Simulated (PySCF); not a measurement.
**C8H18O3: NMR shielding calculation**

C8H18O3, SMILES CCCOCOCCCOC, computed with GIAO CAM-B3LYP/6-31G* NMR shielding, non-relativistic, gas phase (PySCF 2.14.0).

The geometry comes from this level: GFN2-xTB. Figures and captions count atoms from 1; the log counts them from 0 in places.

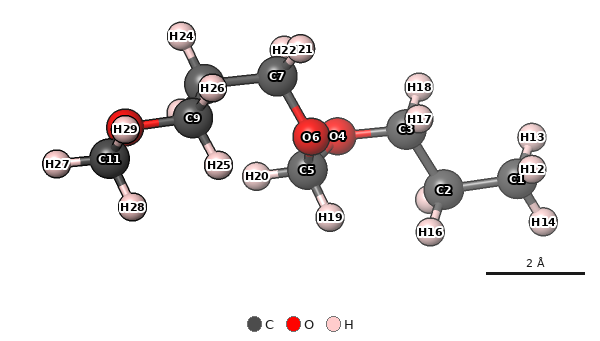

Figure 1. The input geometry (ball-and-stick view, seen at a tilt; atoms are numbered from 1 in the order of the input). Bond lengths as drawn: C–C 1.52 to 1.53 Å, C–H 1.09 to 1.10 Å and C–O 1.39 to 1.42 Å.

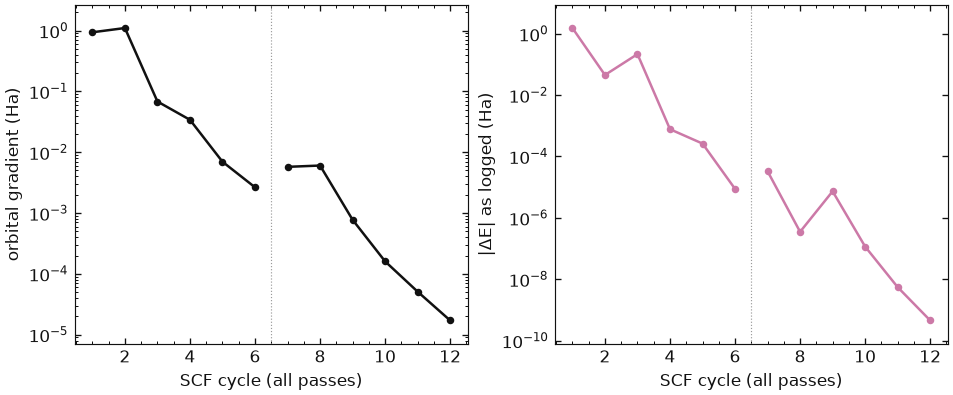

Figure 2. Convergence of the self-consistent field: orbital gradient and size of the energy change against the SCF cycle. The dotted line marks the change from a coarse to the final integration grid. The first 6 cycles use a coarse grid, the final grid takes over at cycle 7, and the field converges after 12 cycles in all.

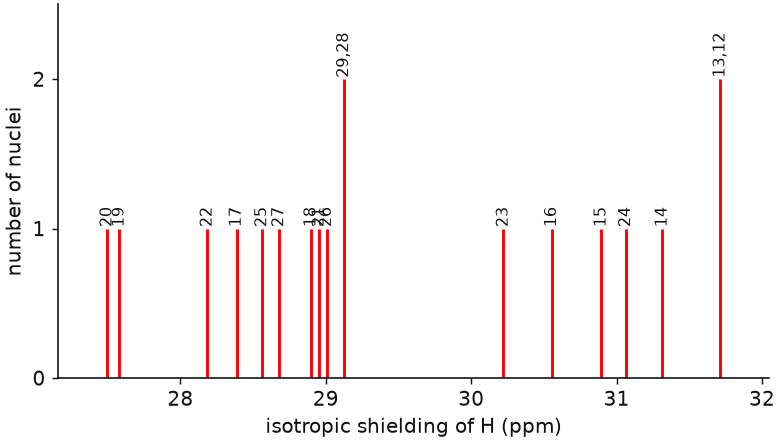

Figure 3. Isotropic shieldings of the hydrogen nuclei in this fixed geometry, labelled by atom number; shielding grows to the right, so chemical shift grows to the left. The least shielded is H20 (27.5 ppm), the most shielded H12 (31.7 ppm).

The input and output of the run follow.

**The input**
```
{"job": {"xc": "CAM-B3LYP", "basis": "6-31G*", "kind": "nmr", "pop": false}, "charge": 0, "multiplicity": 1}
C     -4.947382    -0.294060    -0.076637
C     -3.713712    -0.648971     0.742792
C     -2.686633     0.483885     0.712100
O     -1.546017     0.219073     1.518761
C     -0.562867    -0.555491     0.904264
O      0.037761     0.074822    -0.189339
C      0.785748     1.237960     0.133963
C      2.202072     0.925949     0.619082
C      2.998019     0.164399    -0.434430
O      4.260748    -0.164065     0.100576
C      5.069159    -0.873534    -0.799167
H     -4.676364    -0.112892    -1.114374
H     -5.421544     0.602814     0.315162
H     -5.669122    -1.106401    -0.046417
H     -3.993265    -0.837631     1.780842
H     -3.263334    -1.561004     0.346040
H     -2.370139     0.683828    -0.318763
H     -3.125909     1.394337     1.128781
H     -0.967738    -1.493912     0.500691
H      0.161396    -0.779175     1.699196
H      0.827692     1.814715    -0.794000
H      0.249517     1.819422     0.892975
H      2.169781     0.325068     1.528663
H      2.711855     1.860404     0.853850
H      2.454975    -0.749436    -0.720150
H      3.119045     0.782215    -1.338824
H      6.002766    -1.083903    -0.281407
H      4.597484    -1.817379    -1.101357
H      5.276099    -0.283087    -1.701148
```

The first line tells a small driver script what to run in PySCF; the rest is the geometry in Å.

Command:
```bash
OMP_NUM_THREADS=1 python <driver script> task.json out
```

**The program's output**
```
coarse grid: 23112 points
cycle   1  E = -540.9666548939  dE =  1.529e+00  |g| = 9.364e-01  |ddm| = 4.590e+00
cycle   2  E = -540.9216196696  dE =  4.504e-02  |g| = 1.100e+00  |ddm| = 1.571e+00
cycle   3  E = -541.1373706564  dE = -2.158e-01  |g| = 6.810e-02  |ddm| = 8.715e-01
cycle   4  E = -541.1381400713  dE = -7.694e-04  |g| = 3.407e-02  |ddm| = 7.035e-02
cycle   5  E = -541.1384021461  dE = -2.621e-04  |g| = 6.965e-03  |ddm| = 3.234e-02
cycle   6  E = -541.1384108941  dE = -8.748e-06  |g| = 2.646e-03  |ddm| = 6.897e-03
final grid: 219984 points
cycle   7  E = -541.0502070754  dE = -3.289e-05  |g| = 5.742e-03  |ddm| = 1.702e-02
cycle   8  E = -541.0502074244  dE = -3.490e-07  |g| = 6.033e-03  |ddm| = 9.470e-03
cycle   9  E = -541.0502147178  dE = -7.293e-06  |g| = 7.749e-04  |ddm| = 4.487e-03
cycle  10  E = -541.0502148328  dE = -1.150e-07  |g| = 1.603e-04  |ddm| = 7.388e-04
cycle  11  E = -541.0502148382  dE = -5.486e-09  |g| = 5.094e-05  |ddm| = 2.201e-04
cycle  12  E = -541.0502148387  dE = -4.511e-10  |g| = 1.713e-05  |ddm| = 5.276e-05
converged SCF energy = -541.0502148387

GIAO shielding tensors (ppm)
atom      isotropic    diamagn.    paramagn.     s11        s22        s33       span
  0 C      184.340     243.586     -59.247    178.139    179.449    195.430     17.291
  1 C      173.714     246.705     -72.991    156.140    180.937    184.066     27.926
  2 C      131.562     242.536    -110.974     95.532    124.191    174.963     79.431
  3 O      283.045     393.763    -110.718    251.009    282.691    315.435     64.426
  4 C      111.271     245.322    -134.051     82.906    114.946    135.961     53.056
  5 O      291.050     395.731    -104.681    249.719    304.796    318.635     68.916
  6 C      136.878     244.018    -107.140    105.659    129.990    174.985     69.326
  7 C      166.598     245.682     -79.084    147.339    169.701    182.753     35.414
  8 C      124.919     248.516    -123.597     91.754    107.215    175.787     84.033
  9 O      320.409     388.610     -68.202    299.611    322.146    339.468     39.857
 10 C      137.874     240.610    -102.736    109.757    113.403    190.462     80.705
 11 H       31.736      28.845       2.890     27.304     30.606     37.297      9.993
 12 H       31.691      27.656       4.035     27.524     29.950     37.598     10.074
 13 H       31.315      26.720       4.594     26.943     28.853     38.148     11.205
 14 H       30.895      30.639       0.256     26.236     30.543     35.906      9.670
 15 H       30.554      32.126      -1.572     25.436     31.845     34.381      8.945
 16 H       28.386      32.492      -4.107     22.607     29.528     33.022     10.415
 17 H       28.899      31.813      -2.914     23.631     30.413     32.655      9.024
 18 H       27.580      33.273      -5.693     22.091     29.347     31.302      9.211
 19 H       27.496      32.547      -5.050     21.805     29.402     31.283      9.478
 20 H       28.955      32.439      -3.484     23.794     29.661     33.411      9.616
 21 H       28.185      31.747      -3.562     22.158     30.827     31.571      9.412
 22 H       30.221      31.939      -1.717     25.991     31.600     33.073      7.082
 23 H       31.063      30.398       0.666     26.593     30.425     36.172      9.579
 24 H       28.561      33.362      -4.801     23.840     28.737     33.106      9.266
 25 H       29.006      32.492      -3.486     25.298     30.116     31.604      6.306
 26 H       28.678      27.062       1.616     24.749     26.356     34.928     10.179
 27 H       29.128      28.113       1.015     25.601     27.163     34.620      9.019
 28 H       29.120      27.183       1.937     25.659     26.825     34.876      9.217
```

**Key numbers**

| quantity | value |
| --- | --- |
| outcome | converged |
| total energy | −541.050215 hartree |
| HOMO | −8.42 eV |
| LUMO | 3.67 eV |
| dipole moment | 1.28 D |
| isotropic shielding, C | 111.3 to 184.3 ppm |
| isotropic shielding, O | 283.0 to 320.4 ppm |
| isotropic shielding, H | 27.5 to 31.7 ppm |
| hardware | 1 CPU thread, shared host |
| wall time | 85 s |
| peak memory | 1.1 GiB |

Hardware: one thread of Arm Neoverse N1. The machine was shared with other jobs.
